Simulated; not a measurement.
**Bands, cutoff and cost in G0W0 for SnH5CN2Cl3 (CH(NH2)2SnCl3)**

Wanted: a G0W0 gap for SnH5CN2Cl3 (CH(NH2)2SnCl3) that is converged in bands and cutoff, or an estimate of the limit.

Program: an electronic-structure code. Level of theory: G0W0 on PBE, plane waves, PAW. Results are calculated unless marked as measured.

The structure was built from a prototype and need not be the compound's stable phase.

## Step 1: Starting point

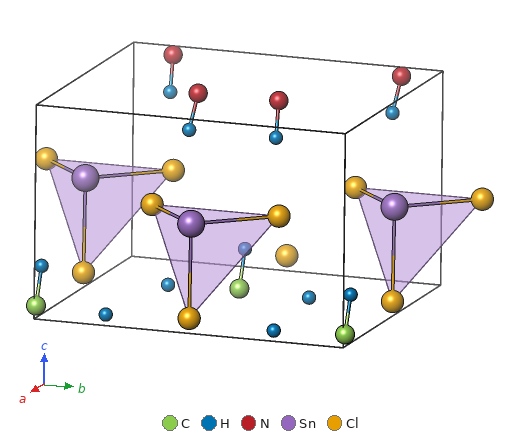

Start, viewed slightly off an axis; carbon green, hydrogen blue, nitrogen red, tin purple, chlorine orange. This picture shows the conventional cell, with its axes. Bonds to atoms that aren't drawn are left out. Some periodic images of atoms are drawn too.

Coordinates:

```cif
data_structure
_symmetry_space_group_name_H-M 'Cm'
_symmetry_Int_Tables_number 8
_cell_length_a 7.3727
_cell_length_b 8.9010
_cell_length_c 5.9030
_cell_angle_alpha 90.000
_cell_angle_beta 91.659
_cell_angle_gamma 90.000
_cell_volume 387.21
loop_
_atom_site_label
_atom_site_type_symbol
_atom_site_symmetry_multiplicity
_atom_site_Wyckoff_symbol
_atom_site_fract_x
_atom_site_fract_y
_atom_site_fract_z
_atom_site_occupancy
C1 C 2 a 0.48087 0.50000 0.05683 1
H1 H 2 a 0.42639 0.50000 0.22641 1
N1 N 4 b 0.01146 0.86973 0.96130 1
H2 H 4 b 0.98899 0.77200 0.04644 1
H3 H 4 b 0.06929 0.86007 0.80569 1
Sn1 Sn 2 a 0.98562 0.50000 0.50784 1
Cl1 Cl 4 b 0.73488 0.70531 0.49761 1
Cl2 Cl 2 a 0.99633 0.50000 0.06898 1
```

The structure was relaxed with PBE-D3(BJ). The runs that relaxed it are not among those shown. The default PAW set here is soft_2. Its files were made with PBE.

## Step 2: 204 empty bands, screening to 60 eV

G0W0 replaces the xc potential by the self-energy, built once from these orbitals. Only a window of levels is corrected, while the sums run over the empty bands that the input names.

input.yaml reads:

```yaml
crystal:
  lattice:
    - [5.7534106094, 0.0565224382, 0.5406424778]
    - [0.0565224382, 5.90242698, -0.0568665485]
    - [0.5406424778, -0.0568665485, 5.7531585966]
  atoms:
    - { symbol: C, position: [-0.0191334501, 0.9431655685, 0.0184933553] }
    - { symbol: H, position: [-0.0739214706, 0.7735878585, 0.0726635793] }
    - { symbol: "N", position: [0.8811961059, 0.0386980002, 0.8576262367] }
    - { symbol: "N", position: [0.1416099037, 0.0379622342, 0.1189826655] }
    - { symbol: H, position: [0.7609904345, 0.9535642949, -0.2176228289] }
    - { symbol: H, position: [0.2163219181, 0.9521680437, 0.2390893465] }
    - { symbol: H, position: [0.9293553354, 0.1943144251, 0.7901437977] }
    - { symbol: H, position: [0.2096843313, 0.1934640174, 1.071221361] }
    - { symbol: Sn, position: [0.4858416495, 0.492158811, 0.5139655596] }
    - { symbol: Cl, position: [0.4401893673, 0.5023865847, -0.0302046197] }
    - { symbol: Cl, position: [0.4967408958, -0.068976636, 0.5034459874] }
    - { symbol: Cl, position: [0.0299730751, 0.5030263699, 0.5592068357] }
kpoints:
  mp_grid: { grid: [4, 4, 4] }
hamiltonian:
  xc: pbe
scf:
  occupations: { method: fixed }
gw:
  n_empty_bands: 204
  ecut_chi: 60
  qp_bands: [v4, c4]
  qp_kpoints: band_edges
  screening: { model: contour_deformation }
```

Launch:

```console
$ dft run input.yaml --threads 3 --pin off --max-ram 92160MiB --backend cuda --events-out ev --progress --plain --runs-dir out --devices 1 --max-vram 13GiB  # rebuilt from the run's record
```

Numbers of over 12 decimals in the logs are rounded to 6 here.

What it wrote:

```text
GPUs: using 1 of 1 available (devices: 1).
Engine: dft, x86_64-unknown-linux-gnu
Pseudopotentials: kind: paw
Pseudopotential: C, paw, valence charge 4, recommended cutoff 420 eV (normal), C.paw
Pseudopotential: H, paw, valence charge 1, recommended cutoff 420 eV (normal), H.paw
Pseudopotential: N, paw, valence charge 5, recommended cutoff 420 eV (normal), N.paw
Pseudopotential: Sn, paw, valence charge 14, recommended cutoff 420 eV (normal), Sn.paw
Pseudopotential: Cl, paw, valence charge 7, recommended cutoff 420 eV (normal), Cl.paw
Functional definition: PBE
  parameter kappa = 0.804
  parameter beta = 0.066725
  exchange = pbe_x(kappa = kappa, mu = beta*pi^2/3)
  correlation = pbe_c(beta = beta)
device memory: the entry about to start is reckoned to put 2.5 GiB on a device that reports 33.9 GiB free (of which the cap on the GPU budget leaves the run 13.0 GiB)
GPU FFT provider: cuFFT
GPU libraries: cuBLAS 13.8.2, cuFFT 12.4.0, cuSOLVER 12.3.4
Crystal: 12 atoms, lattice volume = 193.606 Å³
Basis set: ecut = 420 eV, 3787 PW (Γ)
Bands: 39, of which v1, the nominal top of the filled ones, is band 27 counted from 1 (26 counted from 0)
Symmetry: 1 space group operations
Space group: P1 (ITA 1), of the structure as read, at distance tolerance 5.8e-5 Å
k-points: 36 of 64 (time reversal used)
Non-local potential: C, projectors of the file, l = 0: 2, l = 1: 2, l = 2: 1
Non-local potential: H, projectors of the file, l = 0: 2, l = 1: 1
Non-local potential: N, projectors of the file, l = 0: 2, l = 1: 2, l = 2: 1
Non-local potential: Sn, projectors of the file, l = 0: 2, l = 1: 2, l = 2: 2, l = 3: 2
Non-local potential: Cl, projectors of the file, l = 0: 2, l = 1: 2, l = 2: 2
PAW form: soft (Blöchl's): semilocal exchange-correlation on the pseudo side does not see the compensation charge
PAW one-centre angular grid: C, 110 points (default); XC on 64 Gauss nodes
PAW one-centre angular grid: H, 110 points (default); XC on 64 Gauss nodes
PAW one-centre angular grid: N, 110 points (default); XC on 64 Gauss nodes
PAW one-centre angular grid: Sn, 590 points (default); XC on 64 Gauss nodes
PAW one-centre angular grid: Cl, 110 points (default); XC on 64 Gauss nodes
Initial density: superposition of atomic densities (neutral atoms: chi_scale 0, normalization atom), corrected by the library's trained network
Initial wavefunctions: pseudopotential atomic-orbital guess
GPU buffer pool allocated for 64000 grid points (all kernels)
GPU transforms: local potential and band sums: pruned to the plane-wave sphere, on 40×40×40
Functional: x = pbe(κ = 0.804, μ = 0.219515), c = pbe(β = 0.066725)
SCF iter   1: F=—  HF=-10367.778668 eV  |F-HF|=—  |Δ(HF+E_count)|=         —  Δρ=3.29e-3  dr2=3.51e-2  ethr=1.77e-3  ⟨swp⟩=4.9  Hψ=5321  notcnv=0  defer=357
preconditioner: auto → Resta (q_TF=auto, 2.205 Å⁻¹)  ε∞=2.8  [insulator: Δε(μ)=2.381 eV  Ē_g=12.872 eV  n_scr=28 (ndim 8)  ℏωp=17.3 eV  f_vac=0.098  ε∞_Penn≈2.8]
SCF iter   2: F=—  HF=-10367.768283 eV  |F-HF|=—  |Δ(HF+E_count)|=   1.04e-2  Δρ=1.51e-3  dr2=8.32e-3  ethr=6.50e-5  ⟨swp⟩=2.0  Hψ=2268  notcnv=0  defer=360
SCF iter   3: F=—  HF=-10367.765571 eV  |F-HF|=—  |Δ(HF+E_count)|=   2.71e-3  Δρ=5.71e-4  dr2=1.20e-3  ethr=1.54e-5  ⟨swp⟩=2.1  Hψ=1828  notcnv=0  defer=360
SCF iter   4: F=—  HF=-10367.765363 eV  |F-HF|=—  |Δ(HF+E_count)|=   2.08e-4  Δρ=3.03e-4  dr2=1.81e-4  ethr=2.22e-6  ⟨swp⟩=2.0  Hψ=2004  notcnv=0  defer=360
SCF iter   5: F=—  HF=-10367.765353 eV  |F-HF|=—  |Δ(HF+E_count)|=   1.01e-5  Δρ=9.01e-5  dr2=1.58e-5  ethr=3.35e-7  ⟨swp⟩=2.0  Hψ=1746  notcnv=0  defer=354
SCF iter   6: F=—  HF=-10367.765364 eV  |F-HF|=—  |Δ(HF+E_count)|=   1.04e-5  Δρ=1.88e-5  dr2=8.10e-7  ethr=2.92e-8  ⟨swp⟩=2.0  Hψ=1849  notcnv=0  defer=273
SCF iter   7: F=—  HF=-10367.765364 eV  |F-HF|=—  |Δ(HF+E_count)|=   8.99e-7  Δρ=1.11e-5  dr2=2.45e-7  ethr=1.85e-10  ⟨swp⟩=13.5  Hψ=8706  notcnv=0
SCF iter   8: F=-10367.765364 eV  HF=-10367.765364 eV  |F-HF|=2.24e-8  |Δ(HF+E_count)|=   2.71e-8  Δρ=4.82e-6  dr2=4.59e-8  ethr=1.85e-10  ⟨swp⟩=4.0  Hψ=3615  notcnv=0
SCF 1 converged in 8 iterations: F = -10367.765364 eV  dr2 = 4.59e-8
  greatest PAW one-centre occupation: 0.993 electrons in one spin orbital (limit 2), on the Sn atom at site 8 (counted from 0), in its partial waves of l = 2
device memory: the entry about to start is reckoned to put 3.2 GiB (of the 3.4 GiB reckoned in all, the device holds 0.2 GiB already) on a device that reports 29.4 GiB free (of which the cap on the GPU budget leaves the run 12.9 GiB)
NSCF: frozen V_eff on 36 k-points
the band table was solved once the SCF had ended and its energy, with any forces and stress, was formed, with the checks that follow a solve (5991 applications of the Hamiltonian). They found nothing against the state; the energy, forces and stress were not computed again (output.eigenvalues in the input reference)
device memory: the entry about to start is reckoned to put 5.1 GiB on a device that reports 23.9 GiB free (of which the cap on the GPU budget leaves the run 13.0 GiB)
NSCF: frozen V_eff on 36 k-points
G₀W₀ screening: q 1/36
[... further progress lines ...]
SCF converged after 8 iterations
Free energy (F): -10367.765364 eV
Harris-Foulkes:  -10367.765364 eV  (|F-HF|=2.24e-8)
Internal energy: -10367.765364 eV  (E = F + TS)
E sigma→0 (E₀):  -10367.765364 eV
Fermi energy:    2.239796 eV
--- Per-component energies (eV) ---
  E_band       = -410.342700
  E_kinetic    = 1090.006223
  E_local      = -3277.516326  (includes V_loc(G=0)·N_el)
  E_nonlocal   = 180.481674
  E_hartree    = 1357.061721
  E_xc         = -914.340395
  E_vxc        = -727.795498  (∫ρ·V_xc dr)
  E_paw        = -6468.562604  (= ΣΔE_a)
  E_vpaw       = -389.635780  (= ΣTr[D̂ρ^β])
  E_aug_tail   = -0.005901  (compensation charges beyond the density's cutoff)
  E_ewald      = -2334.889756
  E_smearing   = -0.000000  (= −TS)
  E_closure    = -0.000000  (closes the sum)
  Σ components = -10367.765364   (vs F -10367.765364, Δ=0.00e0)
--- Band table (eV; the first three rows and the last of 36) ---
  k-point 0: bands = [... 23 lower, 0.0886, 0.1676, 0.2011, 0.6091, 5.6107, 6.7033, 7.3982, 7.7759, ... 8 higher]
  k-point 1: bands = [... 23 lower, 0.0609, 0.1774, 0.2858, 0.7394, 5.6037, 6.3228, 7.1573, 7.4650, ... 8 higher]
  k-point 2: bands = [... 23 lower, 0.0861, 0.2000, 0.3697, 1.0746, 5.3397, 5.5913, 7.1360, 7.5074, ... 8 higher]
  k-point 35: bands = [... 23 lower, 0.2964, 0.4013, 0.4835, 2.2398, 4.5909, 4.8205, 5.1614, 5.5900, ... 8 higher]
--- G₀W₀: contour deformation, 6 samples at zero and on the imaginary axis and 2 off it, 64 q-points, 204 empty bands' worth ---
  eigenvalues of the whole cell's RPA ε∞ on this k-mesh (on a slab, of 1 + 4πα/V) = 3.0714, 3.5775, 3.8487; static W/v taken at q = 0 is 0.286619
  gw.qp_kpoints: band_edges: 36 of 36 stored k-points solved, in 2 passes; an edge of the gap read off the rows below is read off those points alone
  `?` marks the rows in doubt; gw_qp.tsv's column doubts and the gw_qp event give each row's grounds
    ik  band        ε_KS         Σx   Σc(E_QP)       V_xc       Z   E_QP_lin       E_QP  E_QP is
     0    24      0.0886   -20.5808     3.3773   -16.1882  0.7474    -0.9538    -0.9268  root
     0    25      0.1676   -20.5706     3.4286   -16.0894  0.7473    -0.9141    -0.8851  root
     0    26      0.2011   -20.5897     3.4241   -16.1269  0.7483    -0.8658    -0.8377  root
     0    27      0.6091   -20.1605     2.9994   -16.2355  0.7515    -0.3380    -0.3165  root
     0    28      5.6107    -8.8618    -3.6192   -14.4918  0.7954     7.7168     7.6215  root
     0    29      6.7033    -5.0618    -3.4068    -9.2372  0.8207     7.4821     7.4720  root
     0    30      7.3982    -7.8052    -3.7984   -12.5216  0.7656     8.3459     8.3162  root
     0    31      7.7759    -9.1217    -4.0417   -14.2093  0.7474     8.8710     8.8218  root
     1    24      0.0609   -20.5370     3.3868   -16.1208  0.7485    -0.9959    -0.9684  root
     1    25      0.1774   -20.5748     3.3904   -16.1574  0.7485    -0.8770    -0.8496  root
     1    26      0.2858   -20.7687     3.3408   -16.4198  0.7558    -0.7463    -0.7223  root
     1    27      0.7394   -19.6523     2.6568   -16.1383  0.7564    -0.1352    -0.1179  root
     1    28      5.6037    -8.9472    -3.6156   -14.5804  0.7950     7.7177     7.6213  root
     1    29      6.3228    -8.1732    -3.4380   -12.5093  0.7857     7.2402     7.2208  root
     1    30      7.1573    -6.1500    -3.5749   -10.5955  0.7996     8.0449     8.0278  root
     1    31      7.4650    -8.0730    -3.8534   -12.8865  0.7650     8.4589     8.4251  root
     2    24      0.0861   -20.5840     3.3860   -16.1692  0.7489    -0.9699    -0.9427  root
     2    25      0.2000   -20.5099     3.3949   -16.0882  0.7475    -0.8547    -0.8269  root
     2    26      0.3697   -20.9265     3.2908   -16.6630  0.7601    -0.6240    -0.6030  root
     2    27      1.0746   -18.9923     2.0443   -16.2318  0.7664     0.3481     0.3585  root
     2    28      5.3397    -8.4173    -3.2392   -12.5361  0.7942     6.2334     6.2192  root
     2    29      5.5913    -8.9923    -3.6049   -14.6119  0.7949     7.7018     7.6060  root
     2    30      7.1360    -7.5797    -3.7042   -12.1982  0.7729     8.0750     8.0503  root
     2    31      7.5074    -8.5632    -3.8712   -13.4431  0.7622     8.5549     8.5161  root
[...]
3    28      5.6730    -9.0660    -3.6493   -14.7607  0.7937     7.8208     7.7184  root ?
[...]
4    28      5.6612    -9.1452    -3.6435   -14.8454  0.7934     7.8219     7.7178  root ?
[...]
7    29      5.7421    -9.2760    -3.6959   -15.0668  0.7918     7.9505     7.8371  root ?
[...]
8    29      5.6809    -9.1729    -3.6525   -14.8827  0.7930     7.8430     7.7381  root ?
[...]
9    30      5.6307    -9.1335    -3.6255   -14.8093  0.7938     7.7832     7.6809  root ?
[...]
18    29      5.6822    -9.1758    -3.6532   -14.8870  0.7929     7.8452     7.7402  root ?
[...]
22    28      5.6623    -9.1466    -3.6441   -14.8478  0.7934     7.8236     7.7194  root ?
[...]
33    30      5.6332    -9.1393    -3.6268   -14.8178  0.7937     7.7876     7.6849  root ?
[...]
35    24      0.2964   -20.7488     3.3525   -16.3846  0.7512    -0.7406    -0.7153  root
    35    25      0.4013   -20.8217     3.3915   -16.4005  0.7500    -0.6550    -0.6285  root
    35    26      0.4835   -20.7493     3.3265   -16.4262  0.7504    -0.5377    -0.5131  root
    35    27      2.2398   -17.4532     1.1757   -15.7089  0.7834     1.6667     1.6712  root
    35    28      4.5909    -7.3228    -3.1186   -11.2043  0.8032     5.3629     5.3537  root
    35    29      4.8205    -7.9800    -3.1364   -11.9074  0.8003     5.6215     5.6114  root
    35    30      5.1614    -8.6314    -3.2213   -12.7963  0.8017     6.1201     6.1050  root
    35    31      5.5900    -8.9196    -3.6058   -14.4871  0.7946     7.6407     7.5516  root
```

It took 76 s on 1 × NVIDIA H100 80GB HBM3 (shared by 6 runs) with 3 threads of AMD EPYC 7R13 (Zen 3), shared host; peak memory 1.9 GiB; 2.2 min of CPU time.

Numbers from this step:

```
bands summed                                 : 231
RPA ε∞ on this mesh (eigenvalues)            : 3.071, 3.578, 3.849
plane waves in the screening matrix          : 217
q-points in the mesh                         : 64
G0W0 gap on the mesh                         : 3.683 eV
k of the valence top                         : -0.5, -0.5, -0.5
k of the conduction bottom                   : -0.5, -0.5, -0.5
starting gap on the mesh                     : 2.351 eV
Z at the valence top                         : 0.7834
Z at the conduction bottom                   : 0.8032
least direct G0W0 gap on the computed points : 3.683 eV
```

The gap on the mesh goes from 2.35 eV to 3.68 eV, a correction of +1.33 eV. Between the two edge states, bare exchange in place of the xc potential would open the gap by 5.63 eV, and correlation takes back 4.29 eV.

## Step 3: 807 empty bands, screening to 150 eV

Bands and screening cutoff are moved together, since each hides the error of the other.

input.yaml, as its differences from that of step 2:

```diff
@@ -25,4 +25,4 @@
 gw:
-  n_empty_bands: 204
-  ecut_chi: 60
+  n_empty_bands: 807
+  ecut_chi: 150.0
   qp_bands: [v4, c4]
```

What it wrote:

```text
GPUs: using 1 of 1 available (devices: 1).
[...]
GPU FFT provider: cuFFT
GPU libraries: cuBLAS 13.8.2, cuFFT 12.4.0, cuSOLVER 12.3.4
Crystal: 12 atoms, lattice volume = 193.606 Å³
Basis set: ecut = 420 eV, 3787 PW (Γ)
Bands: 39, of which v1, the nominal top of the filled ones, is band 27 counted from 1 (26 counted from 0)
[... 1 set-up line as in the run before ...]
[...]
k-points: 36 of 64 (time reversal used)
[...]
GPU buffer pool allocated for 64000 grid points (all kernels)
[...]
SCF iter   1: F=—  HF=-10367.778668 eV  |F-HF|=—  |Δ(HF+E_count)|=         —  Δρ=3.29e-3  dr2=3.51e-2  ethr=1.77e-3  ⟨swp⟩=4.9  Hψ=5321  notcnv=0  defer=357
[...]
SCF iter   8: F=-10367.765364 eV  HF=-10367.765364 eV  |F-HF|=2.24e-8  |Δ(HF+E_count)|=   2.71e-8  Δρ=4.82e-6  dr2=4.59e-8  ethr=1.85e-10  ⟨swp⟩=4.0  Hψ=3615  notcnv=0
SCF 1 converged in 8 iterations: F = -10367.765364 eV  dr2 = 4.59e-8
[...]
NSCF: frozen V_eff on 36 k-points
[...]
G₀W₀ screening: q 1/36
[... further progress lines ...]
SCF converged after 8 iterations
Free energy (F): -10367.765364 eV
[...]
Internal energy: -10367.765364 eV  (E = F + TS)
E sigma→0 (E₀):  -10367.765364 eV
Fermi energy:    2.239796 eV
[...]
--- Band table (eV; the first three rows and the last of 36) ---
  k-point 0: bands = [... 23 lower, 0.0886, 0.1676, 0.2011, 0.6091, 5.6107, 6.7033, 7.3982, 7.7759, ... 8 higher]
  k-point 1: bands = [... 23 lower, 0.0609, 0.1774, 0.2858, 0.7394, 5.6037, 6.3228, 7.1573, 7.4650, ... 8 higher]
  k-point 2: bands = [... 23 lower, 0.0861, 0.2000, 0.3697, 1.0746, 5.3397, 5.5913, 7.1360, 7.5074, ... 8 higher]
  k-point 35: bands = [... 23 lower, 0.2964, 0.4013, 0.4835, 2.2398, 4.5909, 4.8205, 5.1614, 5.5900, ... 8 higher]
[...]
valence top: of the k-points left out ik 22 came nearest to being solved in a further pass, in band 27 (counted from 1, as in the quasiparticle table): it holds the edge there only if its correction is more favourable than any solved in that band by at least 1.299 eV; those differ by 0.279 eV
    conduction bottom: of the k-points left out ik 4 came nearest to being solved in a further pass, in band 28 (counted from 1, as in the quasiparticle table): it holds the edge there only if its correction is more favourable than any solved in that band by at least 1.070 eV; those differ by 1.060 eV
[...]
0    24      0.0886   -20.5808     3.0116   -16.1882  0.7407    -1.3473    -1.2924  root
     0    25      0.1676   -20.5706     3.0669   -16.0894  0.7408    -1.3040    -1.2467  root
     0    26      0.2011   -20.5897     3.0549   -16.1269  0.7416    -1.2635    -1.2068  root
     0    27      0.6091   -20.1605     2.6189   -16.2355  0.7447    -0.7446    -0.6970  root
     0    28      5.6107    -8.8618    -4.0990   -14.4918  0.7863     7.1866     7.1417  root
     0    29      6.7033    -5.0618    -3.5958    -9.2372  0.8180     7.2884     7.2829  root
     0    30      7.3982    -7.8052    -4.1071   -12.5216  0.7625     8.0189     8.0074  root
     0    31      7.7759    -9.1217    -4.4103   -14.2093  0.7440     8.4720     8.4532  root
[...]
35    28      4.5909    -7.3228    -3.3987   -11.2043  0.8009     5.0771     5.0736  root
    35    29      4.8205    -7.9800    -3.4454   -11.9074  0.7977     5.3060     5.3025  root
    35    30      5.1614    -8.6314    -3.5768   -12.7963  0.7981     5.7549     5.7495  root
    35    31      5.5900    -8.9196    -4.0872   -14.4871  0.7860     7.1121     7.0702  root
```

Wall time 5.7 min (1 × NVIDIA H100 80GB HBM3 (shared by 6 runs) with 3 threads); peak memory 6.8 GiB; 10 min of CPU time.

Numbers from this step:

```yaml
bands_summed: 834
rpa_eps_infinity_on_this_mesh_eigenvalues: 3.062, 3.550, 3.820
plane_waves_in_the_screening_matrix: 803
q_points_in_the_mesh: 64
g0w0_gap_on_the_mesh: 3.861 eV
k_of_the_valence_top: -0.5, -0.5, -0.5
k_of_the_conduction_bottom: -0.5, -0.5, -0.5
starting_gap_on_the_mesh: 2.351 eV
z_at_the_valence_top: 0.7777
z_at_the_conduction_bottom: 0.8009
least_direct_g0w0_gap_on_the_computed_points: 3.861 eV
```

Against the run with 4×4×4 mesh, 204 empty bands, screening to 60 eV, the gap moves by +0.18 eV.

## Step 4: The runs together

Times are wall times on 1 × NVIDIA H100 80GB HBM3 (shared by 6 runs) with 3 threads of AMD EPYC 7R13 (Zen 3), shared host, good to a factor of about two.

```
 mesh        files            frequency  bands summed  cutoff (eV)  start (eV)  G0W0 (eV)     time  host memory (GiB)
4×4×4  default PAW  contour deformation           231           60       2.351      3.683     76 s                1.9
4×4×4  default PAW  contour deformation           834          150       2.351      3.861  5.7 min                6.8
```

How the two edges are built up, in eV (the quasiparticle level is the starting level plus Σx plus Σc less Vxc):

| run | edge | start | Σx | Σc | Vxc | Z | QP |
| --- | --- | --- | --- | --- | --- | --- | --- |
| 231 bands | valence top | 2.24 | -17.45 | 1.18 | -15.71 | 0.78 | 1.67 |
| 231 bands | conduction bottom | 4.59 | -7.32 | -3.12 | -11.20 | 0.80 | 5.35 |
| 834 bands | valence top | 2.24 | -17.45 | 0.72 | -15.71 | 0.78 | 1.21 |
| 834 bands | conduction bottom | 4.59 | -7.32 | -3.40 | -11.20 | 0.80 | 5.07 |

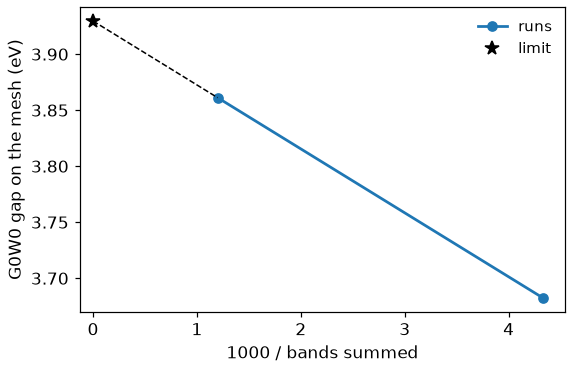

The gap against one over the number of bands; the dashed line carries the two highest rungs to the limit.

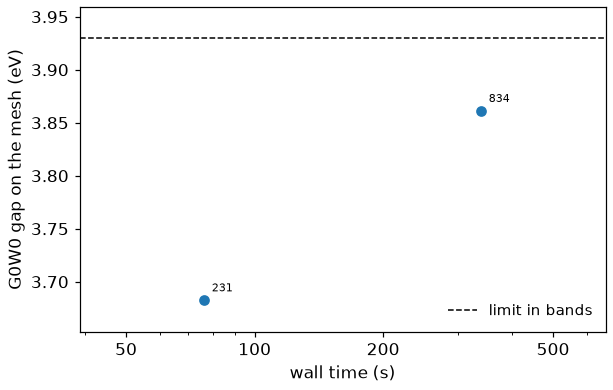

Result against wall time.

## Step 5: Results

```json
{"231 bands, 60 eV": "3.683 eV", "834 bands, 150 eV": "3.861 eV", "estimated limit in bands and cutoff": "3.93 eV", "mesh and start": "4×4×4, PBE"}
```

**Reading.** A line in one over the bands through the two rungs gives 3.93 eV, +0.07 eV from the top rung; with two points alone it is an unchecked estimate. The rungs stand 0.25 eV (231 bands) and 0.07 eV (834 bands) from it. From 231 to 834 bands the gap moves by +0.18 eV while the time grows 4.5-fold. Σc changes by −0.46 eV at the valence top and −0.28 eV at the conduction bottom, so the levels themselves move more than the gap between them. The many-body steps are scalar-relativistic: spin-orbit coupling is not in them.

[Paths, hosts, dates, memory and timing lines, banners, echoed tables and standing remarks are left out of the program output.]

[Logs are printed without paths, hosts, clocks, repeated set-up lines and the standing remarks that a program may print on its own settings, such as how far it seeks lower states.]

[Runs of the session that timed out or met a known fault of the program may be left out.]

[Cells called generated may have been cut or substituted from an entry of the Crystallography Open Database or the Materials Project.]

[Hosts, paths, dates, database ids (printed as entryN), source tags and the programs' standing remarks are cut or masked in the printed files.]
